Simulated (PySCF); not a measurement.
# Pt₂Cl⁺: singlet, from a bent start

Computed with PySCF 2.14.0. Level: PBE0, basis Cl def2-TZVP, Pt def2-TZVP with ECP60, scalar-relativistic core potentials, no spin–orbit coupling, density fitting.

### Step 1. Starting geometry

3 atoms, charge 1, spin multiplicity 1.

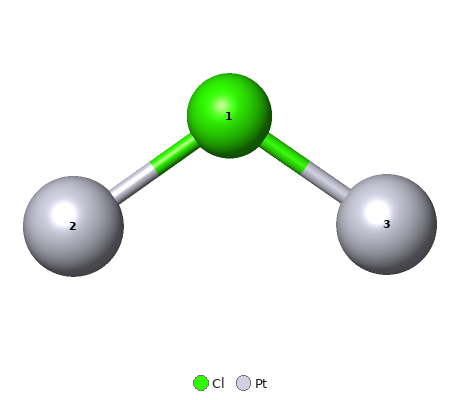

As it starts; chlorine green, platinum light grey; atoms are numbered from 1 in the order of the file.

```xyz
3
charge 1 multiplicity 1
Cl    0.0000    0.0000    0.0000
Pt    1.7821    0.0000    1.2479
Pt   -1.7821    0.0000    1.2479
```

### Step 2. Finding the electronic state

The steps below are one call of a driver around PySCF. For each, scf.py gives the equivalent set-up of the SCF; relaxations use the driver's own optimiser. After this first run the driver tries any further starts and a stability analysis.

Input file scf.py:

```python
from pyscf import gto, scf, dft
mol = gto.M(atom='''
Cl     0.000000     0.000000     0.000000
Pt     1.782100     0.000000     1.247900
Pt    -1.782100     0.000000     1.247900''',
    basis={'Cl': 'def2-TZVP', 'Pt': 'def2-TZVP'},
    ecp={'Pt': 'def2-TZVP'},
    charge=1, spin=0)
mf = dft.RKS(mol, xc='PBE0')
mf.grids.atom_grid = (50, 194)
aux = {'Cl': 'def2-universal-JKFIT', 'Pt': 'def2-universal-JKFIT'}
mf = mf.density_fit(auxbasis=aux)
mf.conv_tol = 1e-08
mf.diis_space = 10
mf.max_cycle = 60
mf.init_guess = 'minao'
mf.verbose = 4
mf.kernel()
```

The run is started by

```console
$ OMP_NUM_THREADS=2 python axn.py task.json out
```

Q: Estimate the wall time on 2 threads of Intel Xeon at 2.70GHz, shared host.

About 23 s, with a peak of 0.51 GiB.
